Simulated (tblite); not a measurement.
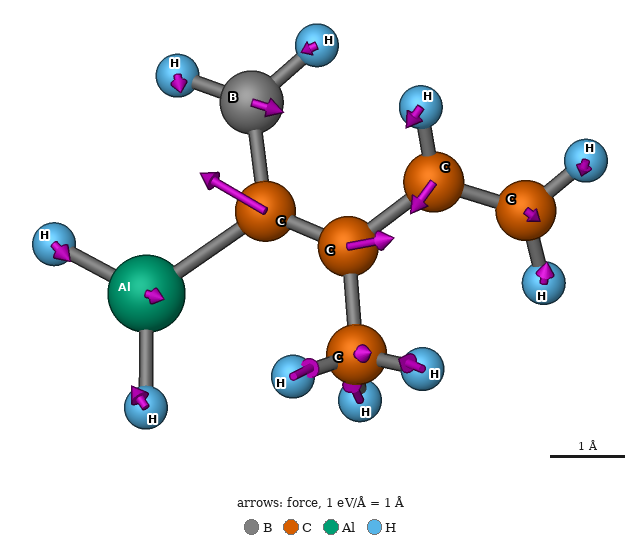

Starting geometry of C5H10AlB with the computed forces as purple arrows. The picture is a ball-and-stick view, seen at a tilt.

These are results of GFN2-xTB geometry optimisation, gas phase (tblite 0.8.0), not measurements. 

Question: What follows when this structure is relaxed?

Answer: It isn't relaxed: the largest force vector, on a C atom, is 1.14 eV/Å. The final displacements have little in common with the starting forces (cosine between the two patterns 0.27). The energy falls by 0.388 eV in 207 geometry steps. The atom that moves furthest after the best rigid fit is an H atom (2.38 Å). Largest moves by element: H 2.38 Å, C 0.41 Å, Al 0.27 Å, B 0.19 Å. Among the contacts that change: Al–H 3.034 → 2.171 Å, Al–C 3.277 → 2.899 Å, B–C 1.572 → 1.519 Å, Al–H 1.593 → 1.552 Å. Bond angles that change, for instance: Al–C–C 124.1° → 109.4°, B–C–C 124.3° → 132.7°, B–C–Al 111.5° → 117.9°. Groups turn about Al–C by about 95°, B–C by about 85°, C–C by about 50°.

Run time: the GFN2-xTB geometry optimisation behind this (17 atoms in its input) took 1.5 s on one thread of Arm Neoverse V1, with a peak memory of 0.18 GiB. The host was shared with other jobs, which can slow a run.
